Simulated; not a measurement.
# Hf5Br: one candidate of a structure search, part 3 of 3

The task: take a trial cell of Hf5Br to zero force and stress.

DFT PBE, scalar-relativistic, plane waves, PAW.

## Step 4: Relaxation on the finer mesh

The end of the coarse run is made exact in the group found at a tolerance of 0.06 Å and reduced to its primitive cell.

Contents of input.yaml:

```yaml
crystal:
  lattice:
    - [5.7362707643, 0.0, 0.0]
    - [-2.8681353821, 4.9677562048, 0.0]
    - [0.0, 0.0, 8.2577365338]
  atoms:
    - { symbol: Hf, position: [0.5, 0.0, 0.5] }
    - { symbol: Hf, position: [0.0, 0.5, 0.5] }
    - { symbol: Hf, position: [0.5, 0.5, 0.5] }
    - { symbol: Hf, position: [0.0, 0.0, 0.325353863] }
    - { symbol: Hf, position: [0.0, 0.0, 0.674646137] }
    - { symbol: Br, position: [0.0, 0.0, 0.0] }
basis:
  ecutwfc: 420
kpoints:
  mp_grid: { grid: [12, 12, 6] }
hamiltonian:
  xc: pbe
scf:
  occupations: { method: gaussian, width: 0.1 }
output:
  forces: true
  stress: true
  eigenvalues: true
  write_density: true
  write_potential: true
  elf: true
  volumetric_format: npy
relax:
  adjacent_minimum: "off"
  f_tol: 0.01
  max_steps: 80
  cell: { stress_tol: 0.05 }
```

Run with:

```bash
$ dft run input.yaml --threads 1 --pin off --max-ram 2560MiB --backend cpu --events-out ev --progress --plain --runs-dir out
```

Output:

```text
Warning: RAYON_NUM_THREADS=1 ignored (pool sized by the plan → 1); use --threads N
Engine: dft, aarch64-unknown-linux-gnu
Pseudopotentials: kind: paw
Pseudopotential: Hf, paw, valence charge 26, recommended cutoff 420 eV (normal), Hf.paw
Pseudopotential: Br, paw, valence charge 7, recommended cutoff 420 eV (normal), Br.paw
Functional definition: PBE
  parameter kappa = 0.804
  parameter beta = 0.06672455060314922
  exchange = pbe_x(kappa = kappa, mu = beta*pi^2/3)
  correlation = pbe_c(beta = beta)
Crystal: 6 atoms, lattice volume = 235.316 Å³
Basis set: ecut = 420 eV, 4647 PW (Γ), exchange–correlation on 80×80×120 points (8 copies of the dense FFT grid, shifted against one another)
Bands: 83, of which v1, the nominal top of the filled ones, is band 69 counted from 1 (68 counted from 0)
Symmetry: 24 space group operations
Space group: P6/mmm (ITA 191), of the structure as read, at distance tolerance 6.2e-5 Å
k-points: 76 of 864
Non-local potential: Hf, projectors of the file, l = 0: 3, l = 1: 2, l = 2: 2, l = 3: 3
Non-local potential: Br, projectors of the file, l = 0: 2, l = 1: 2, l = 2: 2
PAW form: soft (Blöchl's): semilocal exchange-correlation on the pseudo side does not see the compensation charge
PAW one-centre angular grid: Hf, 590 points (default); XC on 64 Gauss nodes
PAW one-centre angular grid: Br, 110 points (default); XC on 64 Gauss nodes
Initial density: superposition of atomic densities (neutral atoms: chi_scale 0, normalization atom), corrected by the library's trained network
Initial wavefunctions: pseudopotential atomic-orbital guess
Functional: x = pbe(κ = 0.804, μ = 0.2195149727645171), c = pbe(β = 0.06672455060314922)
SCF iter   1: F=—  HF=-81385.663957 eV  |F-HF|=—  |Δ(HF+E_count)|=         —  Δρ=6.31e-3  dr2=1.20e-1  ethr=1.77e-3  ⟨swp⟩=5.8  Hψ=20213  notcnv=0  defer=5
preconditioner: auto → LDOS  [metal: Δε(μ)=0.002 eV  Ē_g=16.536 eV  σ=0.100 eV  W_gap=0.01  n_scr=54 (ndim 8)  ℏωp=27.3 eV  f_vac=0.320  D(μ)=13.71/eV (n_scr^D=122)  β→1.0]
SCF iter   2: F=—  HF=-81385.667355 eV  |F-HF|=—  |Δ(HF+E_count)|=   3.40e-3  Δρ=2.46e-3  dr2=2.40e-2  ethr=8.73e-5  ⟨swp⟩=2.0  Hψ=11656  notcnv=0  defer=496
SCF iter   3: F=—  HF=-81385.668156 eV  |F-HF|=—  |Δ(HF+E_count)|=   8.01e-4  Δρ=1.38e-3  dr2=9.10e-3  ethr=1.75e-5  ⟨swp⟩=2.0  Hψ=11586  notcnv=0  defer=496
SCF iter   4: F=—  HF=-81385.667067 eV  |F-HF|=—  |Δ(HF+E_count)|=   1.09e-3  Δρ=5.16e-4  dr2=9.28e-4  ethr=6.64e-6  ⟨swp⟩=2.0  Hψ=10586  notcnv=0  defer=496
SCF iter   5: F=—  HF=-81385.666969 eV  |F-HF|=—  |Δ(HF+E_count)|=   9.80e-5  Δρ=1.83e-4  dr2=1.39e-4  ethr=6.77e-7  ⟨swp⟩=2.0  Hψ=11007  notcnv=0  defer=496
SCF iter   6: F=—  HF=-81385.666939 eV  |F-HF|=—  |Δ(HF+E_count)|=   3.06e-5  Δρ=5.50e-5  dr2=6.32e-6  ethr=1.01e-7  ⟨swp⟩=2.0  Hψ=11045  notcnv=0  defer=496
SCF iter   7: F=—  HF=-81385.666965 eV  |F-HF|=—  |Δ(HF+E_count)|=   2.68e-5  Δρ=1.69e-5  dr2=7.33e-7  ethr=4.61e-9  ⟨swp⟩=2.0  Hψ=10684  notcnv=0  defer=490
SCF iter   8: F=—  HF=-81385.666966 eV  |F-HF|=—  |Δ(HF+E_count)|=   8.39e-7  Δρ=5.76e-6  dr2=1.06e-7  ethr=7.30e-11  ⟨swp⟩=15.7  Hψ=54711  notcnv=0
SCF iter   9: F=-81385.666966 eV  HF=-81385.666966 eV  |F-HF|=8.44e-9  |Δ(HF+E_count)|=   7.74e-8  Δρ=1.76e-6  dr2=8.98e-9  ethr=7.30e-11  ⟨swp⟩=9.3  Hψ=46261  notcnv=0
SCF 1 converged in 9 iterations: F = -81385.666966 eV  dr2 = 8.98e-9
relax step   1: F+E_penalty+E_count = -81385.66696623 eV  Δ(F+E_penalty+E_count) = +0.000e0 eV  max|allowed force component| = 1.645e-2 eV/Å  Δτ_max = 0.0000 Å  P = -0.019 GPa  Ω = 235.316 Å³  (9 SCF iters, dr2 threshold 1.00e-7 eV, accepted)
Crystal: 6 atoms, lattice volume = 235.162 Å³
Basis set: ecut = 420 eV, 4635 PW (Γ), exchange–correlation on 80×80×120 points (8 copies of the dense FFT grid, shifted against one another)
Initial density: handed on by an earlier stage of this run
Initial wavefunctions: those handed on with the density
iter 1 solved again at ethr=1.92e-6 eV; its pass at ethr=3.10e-3 eV (dr2=2.63e-3 eV) is discarded
SCF iter   1: F=—  HF=-81385.667343 eV  |F-HF|=—  |Δ(HF+E_count)|=         —  Δρ=5.39e-4  dr2=2.66e-3  ethr=1.92e-6  ⟨swp⟩=2.0  Hψ=22072  notcnv=0
preconditioner: auto → LDOS  [metal: Δε(μ)=0.005 eV  Ē_g=16.551 eV  σ=0.100 eV  W_gap=0.03  n_scr=54 (ndim 8)  ℏωp=27.3 eV  f_vac=0.320  D(μ)=14.40/eV (n_scr^D=134)  β→1.0]
SCF iter   2: F=—  HF=-81385.667036 eV  |F-HF|=—  |Δ(HF+E_count)|=   3.07e-4  Δρ=3.28e-4  dr2=4.21e-4  ethr=1.92e-6  ⟨swp⟩=2.0  Hψ=9368  notcnv=0
SCF iter   3: F=—  HF=-81385.667003 eV  |F-HF|=—  |Δ(HF+E_count)|=   3.38e-5  Δρ=1.12e-4  dr2=8.65e-5  ethr=3.07e-7  ⟨swp⟩=2.0  Hψ=11139  notcnv=0
SCF iter   4: F=—  HF=-81385.666977 eV  |F-HF|=—  |Δ(HF+E_count)|=   2.57e-5  Δρ=4.73e-5  dr2=1.23e-5  ethr=6.31e-8  ⟨swp⟩=2.0  Hψ=10856  notcnv=0
SCF iter   5: F=—  HF=-81385.667031 eV  |F-HF|=—  |Δ(HF+E_count)|=   5.38e-5  Δρ=1.99e-5  dr2=2.02e-6  ethr=9.00e-9  ⟨swp⟩=2.1  Hψ=10178  notcnv=0
SCF iter   6: F=—  HF=-81385.667031 eV  |F-HF|=—  |Δ(HF+E_count)|=   9.06e-8  Δρ=8.27e-6  dr2=2.89e-7  ethr=1.47e-9  ⟨swp⟩=2.0  Hψ=10057  notcnv=0
SCF iter   7: F=—  HF=-81385.667031 eV  |F-HF|=—  |Δ(HF+E_count)|=   1.18e-8  Δρ=3.53e-6  dr2=3.42e-8  ethr=2.11e-10  ⟨swp⟩=2.0  Hψ=10555  notcnv=0
SCF iter   8: F=-81385.667031 eV  HF=-81385.667031 eV  |F-HF|=1.15e-9  |Δ(HF+E_count)|=   1.09e-8  Δρ=9.35e-7  dr2=2.51e-9  ethr=1.77e-11  ⟨swp⟩=8.7  Hψ=42581  notcnv=0
SCF 2 converged in 8 iterations: F = -81385.667031 eV  dr2 = 2.51e-9
relax step   2: F+E_penalty+E_count = -81385.66703090 eV  Δ(F+E_penalty+E_count) = -6.467e-5 eV  max|allowed force component| = 3.589e-2 eV/Å  Δτ_max = 0.0034 Å  P = +0.046 GPa  Ω = 235.162 Å³  energy of the carried Pulay correction = +2.115e-5 eV  (8 SCF iters, dr2 threshold 2.42e-8 eV, accepted)
Crystal: 6 atoms, lattice volume = 235.262 Å³
iter 1 solved again at ethr=3.10e-7 eV; its pass at ethr=3.10e-3 eV (dr2=4.24e-4 eV) is discarded
SCF iter   1: F=—  HF=-81385.667135 eV  |F-HF|=—  |Δ(HF+E_count)|=         —  Δρ=2.34e-4  dr2=4.24e-4  ethr=3.10e-7  ⟨swp⟩=1.5  Hψ=20794  notcnv=0
preconditioner: auto → LDOS  [metal: Δε(μ)=0.001 eV  Ē_g=16.549 eV  σ=0.100 eV  W_gap=0.01  n_scr=54 (ndim 8)  ℏωp=27.3 eV  f_vac=0.320  D(μ)=14.59/eV (n_scr^D=146)  β→1.0]
SCF iter   2: F=—  HF=-81385.667090 eV  |F-HF|=—  |Δ(HF+E_count)|=   4.49e-5  Δρ=1.44e-4  dr2=7.93e-5  ethr=3.09e-7  ⟨swp⟩=2.0  Hψ=10010  notcnv=0
SCF iter   3: F=—  HF=-81385.667106 eV  |F-HF|=—  |Δ(HF+E_count)|=   1.52e-5  Δρ=4.10e-5  dr2=9.90e-6  ethr=5.78e-8  ⟨swp⟩=2.0  Hψ=11139  notcnv=0
SCF iter   4: F=—  HF=-81385.667105 eV  |F-HF|=—  |Δ(HF+E_count)|=   1.05e-6  Δρ=1.55e-5  dr2=7.49e-7  ethr=7.22e-9  ⟨swp⟩=2.0  Hψ=11095  notcnv=0
SCF iter   5: F=—  HF=-81385.667104 eV  |F-HF|=—  |Δ(HF+E_count)|=   1.34e-7  Δρ=6.53e-6  dr2=1.07e-7  ethr=5.47e-10  ⟨swp⟩=2.0  Hψ=11535  notcnv=0
SCF iter   6: F=-81385.667104 eV  HF=-81385.667104 eV  |F-HF|=1.16e-9  |Δ(HF+E_count)|=   3.35e-8  Δρ=2.36e-6  dr2=1.69e-8  ethr=5.88e-11  ⟨swp⟩=10.7  Hψ=49611  notcnv=0
SCF 3 converged in 6 iterations: F = -81385.667104 eV  dr2 = 1.69e-8
relax step   3: F+E_penalty+E_count = -81385.66710442 eV  Δ(F+E_penalty+E_count) = -7.352e-5 eV  max|allowed force component| = 4.922e-3 eV/Å  Δτ_max = 0.0023 Å  P = +0.003 GPa  Ω = 235.262 Å³  energy of the carried Pulay correction = +7.390e-6 eV  (6 SCF iters, dr2 threshold 8.05e-8 eV, accepted)
Initial wavefunctions: pseudopotential atomic-orbital guess (no wavefunctions were taken with the density)
iter 1 solved again at ethr=5.76e-8 eV; its pass at ethr=3.10e-3 eV (dr2=7.89e-5 eV) is discarded
SCF iter   1: F=—  HF=-81385.667075 eV  |F-HF|=—  |Δ(HF+E_count)|=         —  Δρ=2.60e-6  dr2=2.16e-8  ethr=5.76e-8  ⟨swp⟩=4.7  Hψ=41223  notcnv=0
preconditioner: auto → LDOS  [metal: Δε(μ)=0.011 eV  Ē_g=16.551 eV  σ=0.100 eV  W_gap=0.06  n_scr=54 (ndim 8)  ℏωp=27.3 eV  f_vac=0.320  D(μ)=14.56/eV (n_scr^D=146)  β→1.0]
SCF iter   2: F=—  HF=-81385.667100 eV  |F-HF|=—  |Δ(HF+E_count)|=   2.51e-5  Δρ=1.53e-6  dr2=5.21e-9  ethr=1.58e-11  ⟨swp⟩=4.0  Hψ=20320  notcnv=0
SCF iter   3: F=—  HF=-81385.667100 eV  |F-HF|=—  |Δ(HF+E_count)|=  2.91e-11  Δρ=8.59e-7  dr2=2.01e-9  ethr=3.80e-12  ⟨swp⟩=2.0  Hψ=11548  notcnv=0
SCF iter   4: F=—  HF=-81385.667100 eV  |F-HF|=—  |Δ(HF+E_count)|=  5.24e-10  Δρ=4.32e-7  dr2=1.21e-9  ethr=1.47e-12  ⟨swp⟩=2.0  Hψ=11540  notcnv=0
SCF iter   5: F=—  HF=-81385.667100 eV  |F-HF|=—  |Δ(HF+E_count)|=  5.82e-11  Δρ=1.98e-7  dr2=1.27e-10  ethr=1.00e-12  ⟨swp⟩=2.0  Hψ=9889  notcnv=0
SCF iter   6: F=-81385.667100 eV  HF=-81385.667100 eV  |F-HF|=5.82e-11  |Δ(HF+E_count)|=  2.91e-11  Δρ=9.40e-8  dr2=2.34e-11  ethr=1.00e-12  ⟨swp⟩=8.2  Hψ=36725  notcnv=0
SCF 4 converged in 6 iterations: F = -81385.667100 eV  dr2 = 2.34e-11
relax step   4: F+E_penalty+E_count = -81385.66710047 eV  Δ(F+E_penalty+E_count) = +3.949e-6 eV  max|allowed force component| = 4.974e-3 eV/Å  Δτ_max = 0.0000 Å  P = +0.003 GPa  Ω = 235.262 Å³  stress off target by 9.86e-3 GPa  SCF on the basis re-selected at this cell (its energy is not comparable with the rows above)  (6 SCF iters)
basis re-selected at this cell: Δ(F+E_penalty+E_count) = +3.949e-6 eV, ΔP = +0.000 GPa vs the last step (what re-selecting the basis moved, of the pressure what is left beyond the Pulay correction that the steps carried, after the strain that the cell walked since its last selection, with what the two solves' SCF thresholds leave and, on support functions, any second-order correction that the steps lacked; it is no measure of the basis error at this ecutwfc). This SCF's stress stands 9.86e-3 GPa from its target on what of the cell is left free (relax.cell.stress_tol is 5.00e-2 GPa) and its largest allowed force component is 4.97e-3 eV/Å (relax.f_tol is 1.00e-2 eV/Å): within both
SCF converged after 6 iterations
Free energy (F): -81385.667100 eV
Harris-Foulkes:  -81385.667100 eV  (|F-HF|=5.82e-11)
Internal energy: -81385.594291 eV  (E = F + TS)
E sigma→0 (E₀):  -81385.630695 eV
Entropy (-TS):   -0.072810 eV (-12.135 meV/atom)
Fermi energy:    8.326165 eV
--- Per-component energies (eV) ---
  E_band       = -1313.052328
  E_kinetic    = 2253.171175
  E_local      = -50612.265761  (includes V_loc(G=0)·N_el)
  E_nonlocal   = -6151.294791
  E_hartree    = 23764.365831
  E_xc         = -1760.605294
  E_vxc        = -1428.254232  (∫ρ·V_xc dr)
  E_paw        = -36885.841825  (= ΣΔE_a)
  E_vpaw       = 7096.859443  (= ΣTr[D̂ρ^β])
  E_aug_tail   = -0.000007  (compensation charges beyond the density's cutoff)
  E_ewald      = -11993.123618
  E_smearing   = -0.072810  (= −TS)
  E_closure    = -0.000000  (closes the sum)
  Σ components = -81385.667100   (vs F -81385.667100, Δ=0.00e0)
--- Forces (eV/Å), atoms counted from 1 ---
  atom   1  Hf     0.00000000    -0.00000000     0.00000000
  atom   2  Hf     0.00000000     0.00000000     0.00000000
  atom   3  Hf    -0.00000000    -0.00000000     0.00000000
  atom   4  Hf     0.00000000    -0.00000000     0.00497439
  atom   5  Hf    -0.00000000    -0.00000000    -0.00497439
  atom   6  Br     0.00000000    -0.00000000     0.00000000
  max |Σ_I F_I| component: 1.16e-18 eV/Å
--- Stress (GPa, compression-positive) ---
       -0.000841       0.000000       0.000000
        0.000000      -0.000841       0.000000
        0.000000       0.000000       0.009855
  P = ⅓ Tr σ = 0.0027 GPa (0.027 kbar)
--- Band table (eV; the first three rows and the last of 76) ---
  k-point 0: bands = ["-53.8780", "-53.8450", "-53.4536", "-53.3492", "-53.3492", "-22.8755", "-22.7500", "-22.6969", "-22.6969", "-22.4829", "-22.4829", "-22.3157", "-22.2048", "-22.2029", "-22.2029", "-22.0686", "-22.0686", "-21.6727", "-21.5133", "-21.5133", "-7.4682", "-3.8705", "-3.8702", "-3.8701", "-3.8685", "-3.8379", "-3.8379", "-3.8370", "-3.8370", "-3.8368", "-3.8269", "-3.8269", "-3.8081", "-3.8054", "-3.8054", "-3.4248", "-3.4226", "-3.4168", "-3.4168", "-3.3974", "-3.3974", "-3.3958", "-3.3633", "-3.3602", "-3.3602", "-3.3533", "-3.3511", "-3.3511", "-3.3368", "-3.3368", "-3.3312", "-3.3312", "-3.3207", "-3.3064", "-3.3064", "-3.2757", "2.7089", "3.1002", "4.7530", "4.7530", "5.3893", "6.0900", "6.0900", "7.1059", "7.1660", "7.3787", "8.2163", "8.2163", "8.4066", "8.4066", "9.5435", "9.5435", "9.6642", "9.6642", "9.9577", "10.6684", "10.6684", "11.2944", "11.6330", "11.6330", "12.1912", "12.1912", "12.2462"]
  k-point 1: bands = ["-53.8780", "-53.8450", "-53.4536", "-53.3492", "-53.3492", "-22.8755", "-22.7492", "-22.6969", "-22.6969", "-22.4829", "-22.4829", "-22.3163", "-22.2052", "-22.2029", "-22.2029", "-22.0686", "-22.0686", "-21.6727", "-21.5133", "-21.5133", "-7.4648", "-3.8705", "-3.8702", "-3.8701", "-3.8685", "-3.8408", "-3.8379", "-3.8379", "-3.8368", "-3.8368", "-3.8269", "-3.8269", "-3.8056", "-3.8056", "-3.8031", "-3.4248", "-3.4226", "-3.4168", "-3.4168", "-3.3974", "-3.3974", "-3.3958", "-3.3633", "-3.3602", "-3.3602", "-3.3533", "-3.3511", "-3.3511", "-3.3368", "-3.3368", "-3.3312", "-3.3312", "-3.3207", "-3.3064", "-3.3064", "-3.2757", "2.5087", "3.2638", "4.7599", "4.7599", "5.4489", "6.0908", "6.0908", "7.0350", "7.1653", "7.4114", "8.2154", "8.2154", "8.3462", "8.3462", "9.5481", "9.5481", "9.6549", "9.6549", "10.1720", "10.7967", "10.7967", "11.3009", "11.6348", "11.6348", "12.1258", "12.1258", "12.2432"]
  k-point 2: bands = ["-53.8780", "-53.8450", "-53.4536", "-53.3492", "-53.3492", "-22.8755", "-22.7476", "-22.6968", "-22.6968", "-22.4830", "-22.4830", "-22.3175", "-22.2059", "-22.2028", "-22.2028", "-22.0686", "-22.0686", "-21.6727", "-21.5133", "-21.5133", "-7.4580", "-3.8705", "-3.8702", "-3.8701", "-3.8685", "-3.8466", "-3.8379", "-3.8379", "-3.8365", "-3.8365", "-3.8270", "-3.8270", "-3.8059", "-3.8059", "-3.7951", "-3.4248", "-3.4226", "-3.4168", "-3.4168", "-3.3975", "-3.3975", "-3.3958", "-3.3633", "-3.3602", "-3.3602", "-3.3533", "-3.3511", "-3.3511", "-3.3368", "-3.3368", "-3.3312", "-3.3312", "-3.3207", "-3.3064", "-3.3064", "-3.2757", "2.2651", "3.4344", "4.7739", "4.7739", "5.5720", "6.0924", "6.0924", "6.8958", "7.1640", "7.4785", "8.2076", "8.2076", "8.2421", "8.2421", "9.5606", "9.5606", "9.6329", "9.6329", "10.7308", "11.0886", "11.0886", "11.3138", "11.6385", "11.6385", "11.9489", "11.9489", "12.1962"]
  k-point 75: bands = ["-53.8773", "-53.8450", "-53.4022", "-53.4022", "-53.3491", "-22.7938", "-22.5643", "-22.5643", "-22.5201", "-22.5201", "-22.3691", "-22.3691", "-22.2837", "-22.1461", "-22.1177", "-22.1177", "-22.0652", "-21.8516", "-21.8516", "-21.7026", "-7.4507", "-3.8714", "-3.8702", "-3.8700", "-3.8687", "-3.8480", "-3.8371", "-3.8371", "-3.8360", "-3.8360", "-3.8266", "-3.8266", "-3.8060", "-3.8060", "-3.7913", "-3.4053", "-3.3986", "-3.3986", "-3.3972", "-3.3972", "-3.3764", "-3.3722", "-3.3722", "-3.3710", "-3.3593", "-3.3565", "-3.3536", "-3.3536", "-3.3502", "-3.3502", "-3.3464", "-3.3464", "-3.3325", "-3.3250", "-3.3250", "-3.3090", "2.7002", "4.6701", "4.6701", "5.2836", "5.2836", "5.8969", "6.4883", "7.3829", "7.3829", "7.6656", "7.6656", "8.3790", "8.4700", "8.4700", "9.0246", "9.0901", "9.0901", "9.2792", "9.2792", "11.3351", "11.3351", "11.4656", "11.5724", "11.5724", "11.7508", "11.7508", "12.2761"]
--- Relaxed structure (3 steps of the walk, 3 accepted, 1 SCFs on fresh bases) ---
  F+E_penalty+E_count = -81385.66710047 eV   max|allowed force component| = 4.974e-3 eV/Å   (the final SCF, on the basis selected at the relaxed cell)
  cell:  # Å, volume = 235.2620 Å³
    - [5.739642982654829, -2.888454335327236e-11, 0.0]
    - [-2.8698214913024, 4.9706766316466116, 0.0]
    - [0.0, 0.0, 8.246152005185328]
  atoms:
    - { symbol: Hf, position: [0.5, -4.0389678347315804e-28, 0.5] }
    - { symbol: Hf, position: [0.0, 0.5, 0.5] }
    - { symbol: Hf, position: [0.5, 0.49999999999999994, 0.5] }
    - { symbol: Hf, position: [3.873020310766918e-36, 3.432637193305598e-36, 0.32548821974103664] }
    - { symbol: Hf, position: [-2.58452989516551e-36, 1.0095991744800084e-36, 0.6745117802589633] }
    - { symbol: Br, position: [1.592491529660877e-37, 2.019198348999309e-37, 0.0] }
```

It took 7.3 min on 1 thread of Arm Neoverse V1, shared host; peak memory 1.1 GiB.

The steps of the relaxation:

| step | E - E(step 1) (eV/cell) | largest force component (eV/Å) | pressure (GPa) | volume (Å³) |
| --- | --- | --- | --- | --- |
| 1 | 0.0000 | 0.0165 | -0.02 | 235.32 |
| 2 | -0.0001 | 0.0359 | 0.05 | 235.16 |
| 3 | -0.0001 | 0.0049 | 0.00 | 235.26 |
| 4 | -0.0001 | 0.0050 | 0.00 | 235.26 |

Step 1 is the start. Step 4 repeats the geometry before it on a plane-wave basis chosen anew for that cell, so its energy need not be comparable with the rows above.

|  | before | after | change |
| --- | --- | --- | --- |
| a (Å) | 5.736 | 5.740 | +0.1 % |
| b (Å) | 5.736 | 5.740 | +0.1 % |
| c (Å) | 8.258 | 8.246 | -0.1 % |
| volume (Å³/atom) | 39.22 | 39.21 | 0.0 % |
| shortest distance (Å) | 2.687 | 2.684 | -0.1 % |
| space group (0.01 Å) | P6/mmm | P6/mmm | same |

Forces and stress were held to the start's 24 operations: a distortion of lower symmetry was not tested.

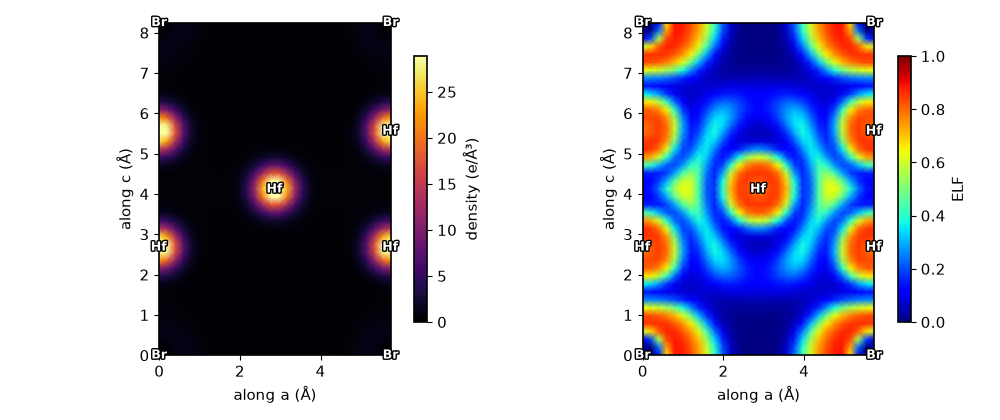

Density (left) and ELF (right) in a lattice plane of the grid's cell (edges 5.74 and 8.25 Å, at 0.000 of the third edge), which holds Hf and Br. Only atoms in the plane are labelled; the density scale stops at 28.89 e/Å³. Both are smooth fields of the valence electrons: close to the nuclei they are not physical.

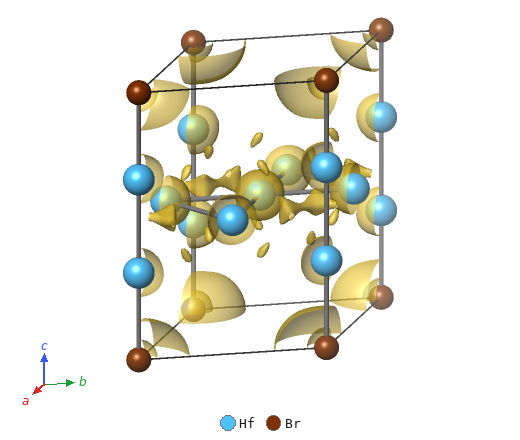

Surface of ELF = 0.63, drawn in one cell.

Outside the cores ELF peaks at 0.89 in the shell around Br, 0.9 Å from Br; 0.69 between the atoms, 1.9 Å from Hf.

## Step 5: Outcome

What follows sums up all 3 parts. Changes of volume or cell count from the first structure of part 1.

| quantity | value |
| --- | --- |
| symmetry at the end (tolerance 0.05 Å) | space group P6/mmm (No. 191) |
| conventional cell | a = 5.740 Å, b = 5.740 Å, c = 8.246 Å, α = 90.00°, β = 90.00°, γ = 120.00° |
| volume | 39.21 Å³/atom |
| energy over the elements | +0.73 eV/atom |
| gap on the mesh | none (metal) |

The space group P6/mmm (No. 191) is kept, and the volume per atom grows by 50.7 % from the first guess. The formation energy is positive, so the separate elements lie lower. No finished test with a distortion of lower symmetry is shown, so the end may be a saddle point. Spin-orbit coupling is left out for Hf. Spin polarisation is off in the runs that give these values; a magnetic solution could lie lower.
